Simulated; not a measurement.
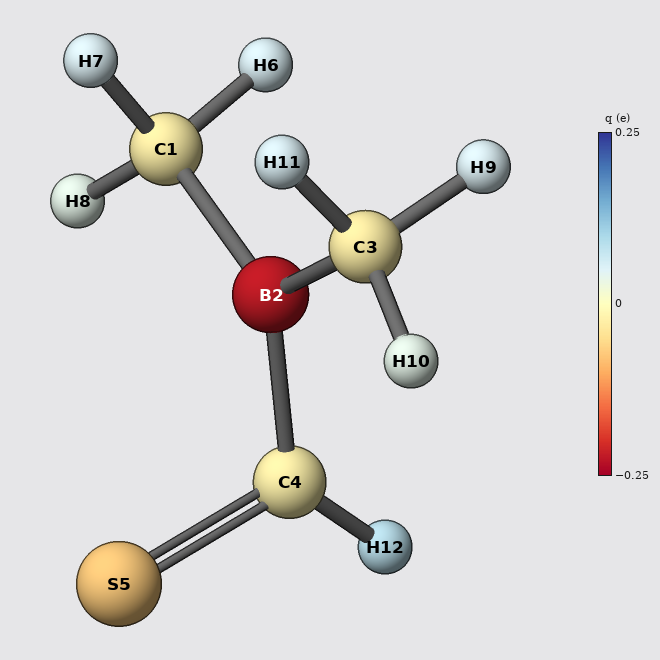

Atoms are coloured by their Mulliken charges. Computed geometry: PBE-D4/def2-SVP optimisation. No frequency run is at hand to confirm it as a minimum. Properties computed with RKS PBE-D4/def2-SVP.

Q: Which atom carries the highest charge (most positive or least negative)?

A: H12 (0.08 e).

Q: And the lowest?

A: B2 (−0.22 e).

List the Mulliken charges.

```
atom  value (e)
  C1      −0.02
  B2      −0.22
  C3      −0.02
  C4      −0.02
  S5      −0.07
  H6       0.05
  H7       0.05
  H8       0.04
  H9       0.05
 H10       0.04
 H11       0.05
 H12       0.08
```

Mulliken values depend strongly on the basis set and can even reverse the polarity of a bond.

The run behind this (12 atoms in its input) needed 39 s of wall time on 4 threads of Arm Neoverse V1. The host was shared, and the program was a development build.
